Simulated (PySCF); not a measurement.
**C$_{3}$H$_{7}$ClO$_{2}$Si$_{2}$: density, localisation and related maps**

```tsv
atom	x (Å)	y (Å)	z (Å)
C	1.5913	-1.0650	-1.3286
C	0.7071	-0.8433	-0.3658
O	0.0132	-1.8841	0.1981
Si	-1.0446	-1.5244	1.3914
O	-0.9065	0.1132	1.4600
Si	0.1753	0.7953	0.4423
C	-0.6634	2.0464	-0.6985
Cl	1.6487	1.6151	1.5300
H	1.7963	-2.0567	-1.6949
H	2.1341	-0.2473	-1.7650
H	-0.5646	-2.0556	2.6517
H	-2.3944	-1.8117	0.9475
H	0.0662	2.5141	-1.3510
H	-1.1410	2.8315	-0.1199
H	-1.4219	1.5805	-1.3194
```

Geometry: GFN2-xTB.

The calculation used PySCF 2.14.0, wB97X-D/def2-SVPD, SCF density, gas phase.

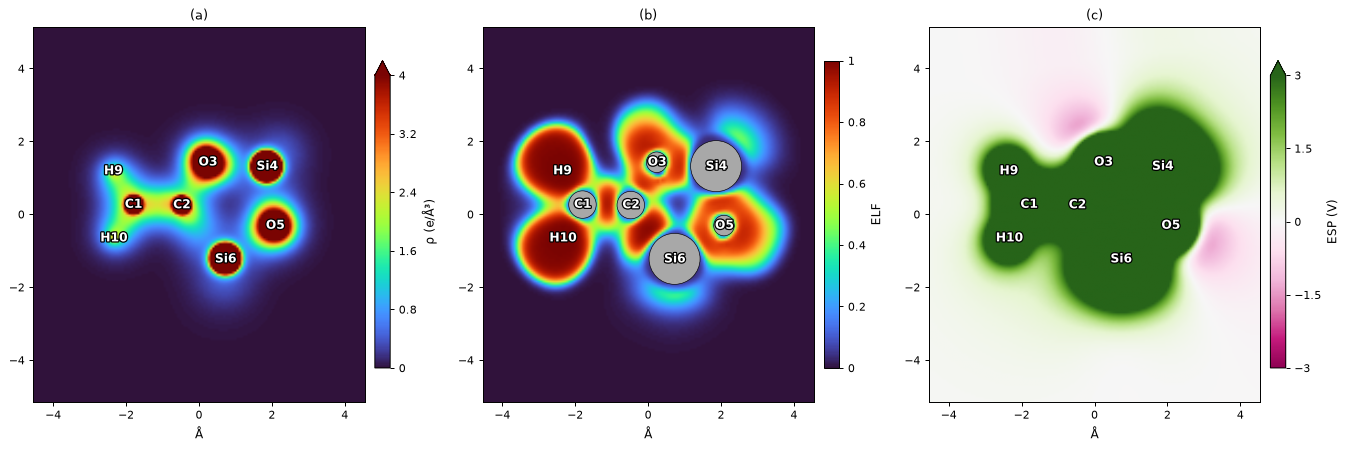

Figure 1. (a) electron density; (b) ELF; (c) molecular electrostatic potential on the plane of atoms C2, O3 and Si4. Grey discs cover the atomic cores in the ELF map.

Question: Interpret the plot.

Answer:
- The section cuts through C, O, Si and H sites.
- C–C (1.33 Å): the density is about 2.3 e/Å³ at the midpoint; the ELF peaks at about 0.95 between the atoms (a short, multiple covalent bond).
- C–O (1.37 Å): the density is about 2.2 e/Å³ at the midpoint, with its minimum of 1.8 e/Å³ about 0.5 Å from C; the ELF peaks at about 0.90 between the atoms (a polar covalent bond).
- Si–O (1.63 Å): ρ is about 1.1 e/Å³ halfway; the ELF peaks at about 0.85 between the atoms: a shared but strongly polarised pair.
- C–Si (1.90 Å): ρ is about 0.97 e/Å³ halfway; the ELF peaks at about 1 between the atoms; localised, covalent bonding.
- C–H (1.07 Å): ρ is about 2 e/Å³ halfway; the ELF climbs to about 1 towards the hydrogen, as it does in any bond to H: a covalent bond by its length.
- The ELF also peaks beside O5 and O3, away from the bonds: lone-pair regions.
- In this plane, outside the dense part of the molecule, the potential is most negative (−1.3 V) near O3.

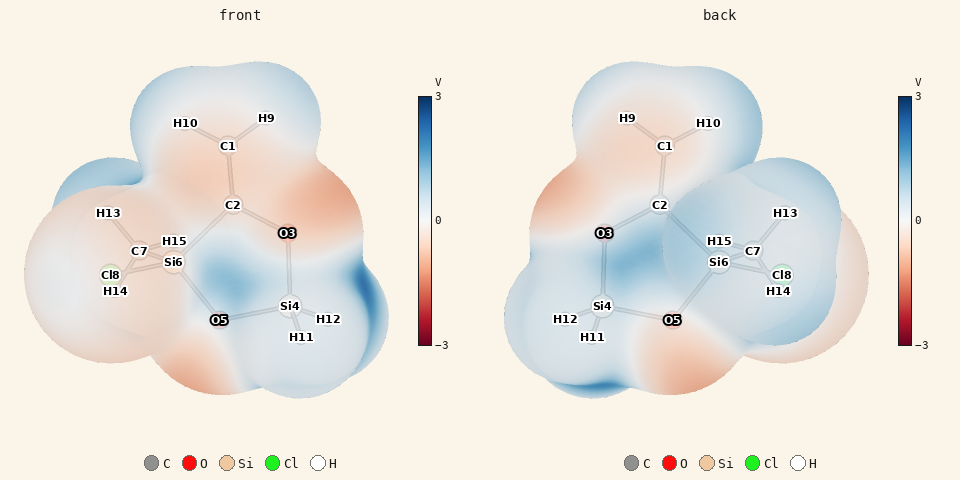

Figure 2. The electrostatic potential painted on the density surface at 0.002 e/bohr³, seen from the front and from behind; red is negative and blue positive.

Question: Which sites attract a positive test charge, and which a negative one?

Answer: A positive charge is drawn to the negative regions and a negative charge to the positive ones. The most negative region (about −1.0 V) lies over O3 and O5, the most positive (about +1.9 V) over Si4.

Question: How polar is the molecule by this calculation?

Answer: Its dipole moment is 1.47 D.

Cost: the TDDFT wB97X-D/def2-SVPD run behind this (15 atoms in its input) took 75 s (wall time) on one thread of Arm Neoverse V2, with a peak memory of 1.1 GiB. The host was shared with other jobs.
